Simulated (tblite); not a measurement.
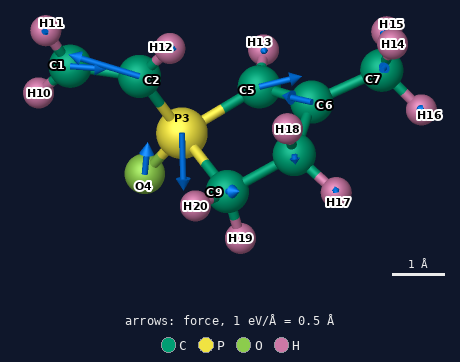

Starting geometry of C₇H₁₁OP with the computed forces as blue arrows. Style: ball-and-stick. Shown at a tilt.

Level of theory: GFN2-xTB geometry optimisation, gas phase (tblite). 

Question: Is this structure relaxed? If not, where do the atoms go?

Answer: It isn't relaxed: the largest force vector, on a C atom, is 2.88 eV/Å. The final displacements have little in common with the starting forces (cosine between the two patterns 0.17). An H atom moves most after the best rigid fit: 0.30 Å. Largest moves by element: H 0.30 Å, O 0.24 Å, C 0.17 Å, P 0.12 Å. Some distances before and after: C–P 1.764 → 1.816 Å, C–C 1.353 → 1.321 Å, O–P 1.486 → 1.467 Å, C–H 1.102 → 1.087 Å. Bond angles that change, for instance: C–P–O 123.0° → 114.2°, O–P–C 110.1° → 117.1°, C–P–C 101.4° → 106.1°. The energy falls by 0.265 eV in 76 geometry steps.

Cost: the GFN2-xTB geometry optimisation behind this (20 atoms in its input) took 0.51 s on one thread of Arm Neoverse V2, with a peak memory of 0.18 GiB. The host was shared, so the time is rough.
